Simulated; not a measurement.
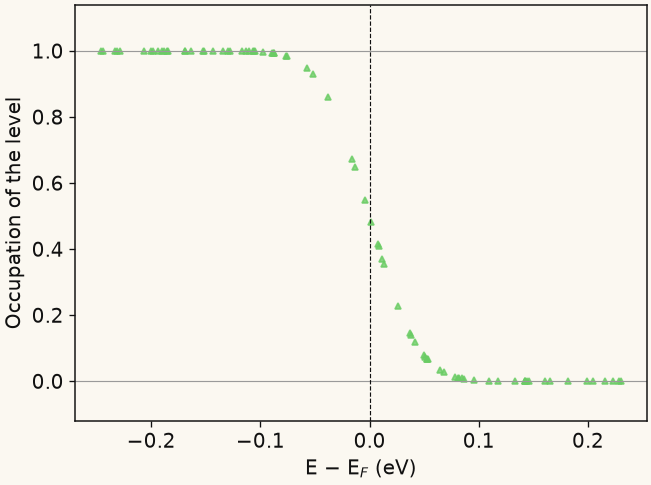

Occupations of the one-electron levels of the k mesh against their energy, from a run on ThCuSi, space group P-6m2 (No. 187), 3 atoms in the cell, with the program.

**Which smearing scheme was used (Fermi-Dirac, Gaussian, Methfessel-Paxton or cold), and about what width?**

Gaussian smearing with a width of 0.05 eV. The occupations stay between 0 and 1 and die off fast, as an error function; the slope at the Fermi level is 1/(√π × width).

Time and hardware: the run behind this (3 atoms in its input) took 9.9 s of wall time on 4 threads (processor not recorded). The program was a development build.
